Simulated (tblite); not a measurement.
# C₅HF₃N₂S: geometry relaxation

System: C₅HF₃N₂S.
Method: GFN2-xTB geometry optimisation, gas phase (tblite 0.8.0).

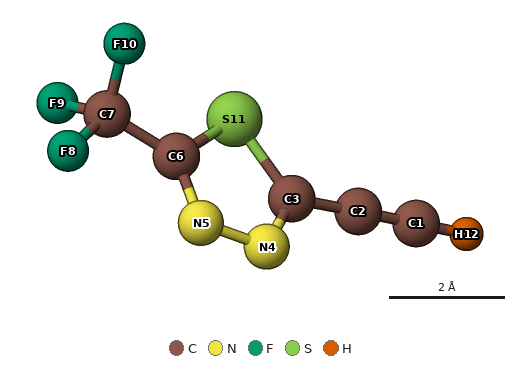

Fig. 1: The starting structure (ball-and-stick view, seen at a tilt; atoms are numbered from 1 in the order of the input).

### Input
```
{"job": {"kind": "relax", "xc": "GFN2-xTB", "basis": "xTB"}, "charge": 0, "multiplicity": 1}
C      3.746600    -0.163600     0.986500
C      2.559300    -0.208700     0.729100
C      1.181100    -0.282500     0.449000
N      0.443900    -1.320100     0.755000
N     -0.878000    -1.183900     0.396200
C     -1.110500    -0.024200    -0.205100
C     -2.414500     0.458000    -0.733000
F     -3.414600    -0.436600    -0.542600
F     -2.361600     0.708300    -2.064100
F     -2.820600     1.608800    -0.126400
S      0.295200     0.968900    -0.339500
H      4.775000    -0.125100     1.213100
```

The first line tells a small driver script what to run in tblite; the rest is the geometry in Å.

Run as:
```bash
OMP_NUM_THREADS=1 python <driver script> task.json out
```

### Log
```
step      E/eV     max force
  0    -936.15680    2.500
  1    -936.28771    3.478
  2    -936.26550    3.580
  3    -936.35105    0.578
  4    -936.35903    0.313
  5    -936.36775    0.491
  6    -936.37414    0.260
  7    -936.37664    0.182
  8    -936.37911    0.159
  9    -936.38044    0.125
 10    -936.38129    0.071
 11    -936.38190    0.076
 12    -936.38246    0.067
 13    -936.38290    0.075
 14    -936.38330    0.084
 15    -936.38366    0.063
 16    -936.38395    0.069
 17    -936.38414    0.053
 18    -936.38429    0.031
 19    -936.38443    0.033
 20    -936.38455    0.037
 21    -936.38461    0.020
 22    -936.38463    0.007
```

### Trajectory as extended XYZ (Å, eV, eV/Å), 9 of the 23 frames kept, from step=0 to step=22
```
12
Properties=species:S:1:pos:R:3:forces:R:3 step=0 energy=-936.15680
C     3.7466   -0.1636    0.9865   -1.3700  -0.0280  -0.3000
C     2.5593   -0.2087    0.7291    1.0820   0.0390   0.2550
C     1.1811   -0.2825    0.4490   -0.2050  -1.1970   0.4480
N     0.4439   -1.3201    0.7550   -2.1210   0.7440  -0.7400
N    -0.8780   -1.1839    0.3962    2.0550   1.3960  -0.2800
C    -1.1105   -0.0242   -0.2051    0.7200  -1.7150   1.0340
C    -2.4145    0.4580   -0.7330   -0.9490  -0.2120   0.0460
F    -3.4146   -0.4366   -0.5426    0.6390   0.5440  -0.1590
F    -2.3616    0.7083   -2.0641   -0.0180  -0.0210   0.6490
F    -2.8206    1.6088   -0.1264    0.3200  -0.5780  -0.4260
S     0.2952    0.9689   -0.3395    0.0090   1.0280  -0.4800
H     4.7750   -0.1251    1.2131   -0.1610  -0.0010  -0.0480
12
Properties=species:S:1:pos:R:3:forces:R:3 step=3 energy=-936.35105
C     3.7366   -0.1633    0.9843   -0.5650  -0.0120  -0.1200
C     2.5559   -0.2121    0.7306    0.3010  -0.1250   0.1400
C     1.1806   -0.3037    0.4569   -0.1100   0.0080  -0.0530
N     0.4100   -1.3085    0.7445   -0.0840   0.0320  -0.0020
N    -0.8430   -1.1666    0.3934   -0.0370   0.3860  -0.2240
C    -1.1029   -0.0371   -0.1953    0.3380  -0.0820   0.1480
C    -2.4231    0.4479   -0.7267    0.0890  -0.1620   0.1040
F    -3.4050   -0.4281   -0.5460   -0.0070  -0.0670   0.0010
F    -2.3612    0.7076   -2.0472    0.0500  -0.0320   0.1760
F    -2.8114    1.5948   -0.1366    0.1380  -0.1160  -0.0530
S     0.2987    0.9933   -0.3503    0.0700   0.1500  -0.0570
H     4.7659   -0.1248    1.2104   -0.1830   0.0210  -0.0610
12
Properties=species:S:1:pos:R:3:forces:R:3 step=6 energy=-936.37414
C     3.7180   -0.1629    0.9805    0.1280   0.0090   0.0280
C     2.5439   -0.2268    0.7357   -0.2510  -0.0630  -0.0280
C     1.1742   -0.3032    0.4533   -0.0400   0.0470  -0.0160
N     0.4045   -1.3042    0.7438   -0.0120   0.0250  -0.0360
N    -0.8432   -1.1497    0.3825   -0.0080  -0.0730   0.0530
C    -1.0847   -0.0239   -0.1946   -0.0680   0.1130  -0.0830
C    -2.4126    0.4330   -0.7165   -0.0070   0.0750  -0.0440
F    -3.4026   -0.4361   -0.5443    0.1340  -0.0910   0.0780
F    -2.3543    0.7025   -2.0316    0.0710  -0.0790  -0.0980
F    -2.7970    1.5834   -0.1387    0.0160   0.0290   0.1430
S     0.3106    1.0099   -0.3555    0.0920  -0.0080   0.0260
H     4.7445   -0.1226    1.2036   -0.0530   0.0160  -0.0240
12
Properties=species:S:1:pos:R:3:forces:R:3 step=8 energy=-936.37911
C     3.7100   -0.1626    0.9789   -0.1030  -0.0070  -0.0200
C     2.5339   -0.2353    0.7378    0.1260   0.0100   0.0240
C     1.1693   -0.3003    0.4511   -0.0260  -0.0200   0.0160
N     0.4011   -1.3018    0.7415   -0.0500  -0.0070  -0.0230
N    -0.8448   -1.1447    0.3801   -0.0380   0.0490  -0.0150
C    -1.0806   -0.0156   -0.1975   -0.0160  -0.0510   0.0030
C    -2.4093    0.4324   -0.7156    0.0110   0.0770  -0.0350
F    -3.3931   -0.4442   -0.5390    0.1470  -0.0220   0.0570
F    -2.3481    0.6961   -2.0319   -0.0050  -0.0290  -0.0700
F    -2.7913    1.5809   -0.1312   -0.0400   0.0140   0.0580
S     0.3193    1.0153   -0.3561   -0.0250  -0.0250   0.0080
H     4.7348   -0.1208    1.1999    0.0200   0.0100  -0.0020
12
Properties=species:S:1:pos:R:3:forces:R:3 step=11 energy=-936.38190
C     3.7062   -0.1627    0.9784    0.0380   0.0010   0.0090
C     2.5313   -0.2387    0.7390   -0.0240   0.0030  -0.0050
C     1.1659   -0.3013    0.4519    0.0090  -0.0410   0.0170
N     0.3953   -1.3018    0.7390   -0.0220  -0.0200   0.0170
N    -0.8500   -1.1406    0.3783   -0.0200  -0.0020  -0.0160
C    -1.0800   -0.0123   -0.2004    0.0360   0.0430  -0.0090
C    -2.4054    0.4385   -0.7180    0.0280  -0.0170   0.0130
F    -3.3750   -0.4505   -0.5310    0.0270  -0.0150   0.0150
F    -2.3467    0.6914   -2.0374   -0.0530   0.0420   0.0340
F    -2.7929    1.5809   -0.1240   -0.0280  -0.0060  -0.0670
S     0.3211    1.0154   -0.3556   -0.0050   0.0050  -0.0030
H     4.7315   -0.1188    1.1978    0.0130   0.0080  -0.0020
12
Properties=species:S:1:pos:R:3:forces:R:3 step=14 energy=-936.38330
C     3.7057   -0.1629    0.9785    0.0110  -0.0020   0.0020
C     2.5303   -0.2405    0.7400   -0.0090  -0.0260   0.0120
C     1.1646   -0.3074    0.4546    0.0050   0.0100  -0.0010
N     0.3889   -1.3042    0.7395    0.0130   0.0030   0.0030
N    -0.8547   -1.1374    0.3749    0.0220   0.0040   0.0000
C    -1.0755   -0.0060   -0.2028   -0.0150   0.0090  -0.0070
C    -2.4008    0.4401   -0.7180   -0.0440   0.0020  -0.0090
F    -3.3609   -0.4569   -0.5241   -0.0230  -0.0360   0.0060
F    -2.3533    0.6943   -2.0368   -0.0210   0.0150  -0.0130
F    -2.7979    1.5806   -0.1286   -0.0170   0.0220  -0.0100
S     0.3232    1.0160   -0.3553    0.0800  -0.0100   0.0220
H     4.7316   -0.1165    1.1962   -0.0010   0.0090  -0.0050
12
Properties=species:S:1:pos:R:3:forces:R:3 step=16 energy=-936.38395
C     3.7057   -0.1632    0.9787   -0.0300  -0.0050  -0.0060
C     2.5297   -0.2436    0.7417    0.0550  -0.0300   0.0280
C     1.1646   -0.3102    0.4561    0.0130   0.0060   0.0070
N     0.3865   -1.3054    0.7402    0.0080   0.0110  -0.0120
N    -0.8556   -1.1349    0.3727    0.0110   0.0320  -0.0050
C    -1.0735   -0.0019   -0.2044   -0.0110  -0.0160   0.0010
C    -2.4015    0.4406   -0.7184   -0.0250   0.0170  -0.0120
F    -3.3558   -0.4628   -0.5203   -0.0080   0.0060  -0.0070
F    -2.3590    0.6974   -2.0367   -0.0140  -0.0230  -0.0240
F    -2.8020    1.5818   -0.1327   -0.0220   0.0000   0.0260
S     0.3304    1.0158   -0.3536    0.0230  -0.0070   0.0080
H     4.7317   -0.1145    1.1949    0.0010   0.0080  -0.0040
12
Properties=species:S:1:pos:R:3:forces:R:3 step=19 energy=-936.38443
C     3.7069   -0.1637    0.9791    0.0320  -0.0010   0.0070
C     2.5314   -0.2490    0.7451   -0.0170  -0.0170   0.0050
C     1.1665   -0.3114    0.4578    0.0010  -0.0080   0.0020
N     0.3857   -1.3053    0.7395   -0.0080   0.0020  -0.0010
N    -0.8555   -1.1313    0.3713   -0.0110  -0.0030  -0.0020
C    -1.0732    0.0010   -0.2061    0.0140   0.0260  -0.0080
C    -2.4039    0.4425   -0.7198    0.0180  -0.0070   0.0050
F    -3.3538   -0.4654   -0.5189   -0.0080   0.0200  -0.0090
F    -2.3647    0.6968   -2.0390   -0.0100  -0.0150   0.0080
F    -2.8074    1.5823   -0.1328   -0.0080  -0.0200   0.0030
S     0.3366    1.0152   -0.3520   -0.0220   0.0180  -0.0130
H     4.7326   -0.1123    1.1939    0.0190   0.0040   0.0020
12
Properties=species:S:1:pos:R:3:forces:R:3 step=22 energy=-936.38463
C     3.7083   -0.1642    0.9796    0.0060  -0.0030   0.0030
C     2.5324   -0.2534    0.7478    0.0000   0.0020  -0.0010
C     1.1673   -0.3127    0.4588   -0.0020   0.0010  -0.0030
N     0.3843   -1.3049    0.7389   -0.0040   0.0040   0.0010
N    -0.8564   -1.1289    0.3700   -0.0040   0.0000  -0.0040
C    -1.0718    0.0042   -0.2074   -0.0040   0.0020  -0.0020
C    -2.4038    0.4428   -0.7201   -0.0040  -0.0030   0.0000
F    -3.3530   -0.4654   -0.5187   -0.0030  -0.0060   0.0030
F    -2.3683    0.6951   -2.0395    0.0040   0.0010   0.0010
F    -2.8107    1.5808   -0.1324    0.0040   0.0000   0.0000
S     0.3383    1.0166   -0.3522    0.0020   0.0020   0.0000
H     4.7345   -0.1108    1.1934    0.0060  -0.0010   0.0010
```

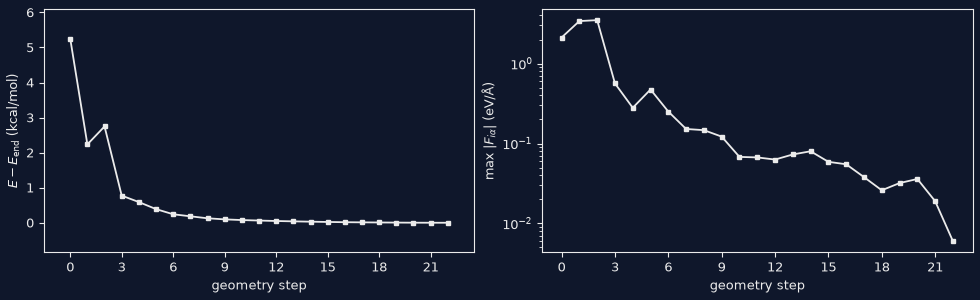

Fig. 2: Progress of the relaxation, step by step (steps are counted from 0).

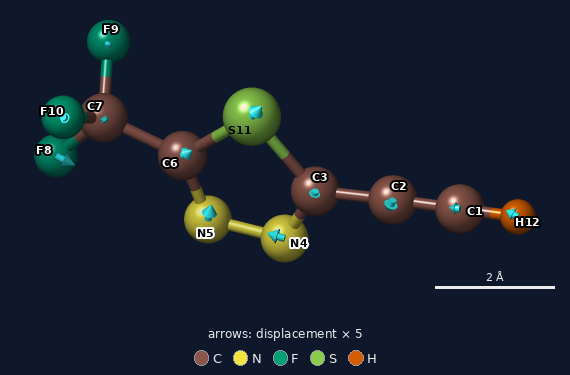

Fig. 3: The starting structure with the displacements as teal arrows, magnified 5 times (ball-and-stick view, seen at a tilt). The two geometries are laid on each other by the best rigid fit. The energy falls by 5.25 kcal/mol in 22 geometry steps. Largest force component: 2.1 eV/Å at the start, 0.006 eV/Å at the end. F8 moves most after the best rigid fit: 0.072 Å. Largest moves by element: F 0.072 Å, S 0.066 Å, N 0.065 Å, C 0.055 Å, H 0.047 Å. Among the contacts that change: N4–N5 1.376 → 1.306 Å, C3–S11 1.724 → 1.764 Å, N5–C6 1.327 → 1.290 Å, C7–F8 1.355 → 1.329 Å. Among the angles that change: C3–S11–C6 88.0° → 84.5°, N5–C6–C7 126.7° → 124.1°, C2–C3–N4 123.1° → 125.4°. (Atoms are counted from 1 in the order of the input.)

### Key numbers

- outcome: converged
- total energy: −936.3846 eV
- hardware: 1 CPU thread, shared host
- peak memory: 0.18 GiB

Time and hardware: the GFN2-xTB geometry optimisation behind this (12 atoms in its input) took 0.26 s of wall time on one thread of Arm Neoverse N1. The machine was shared with other jobs, which can slow a run.
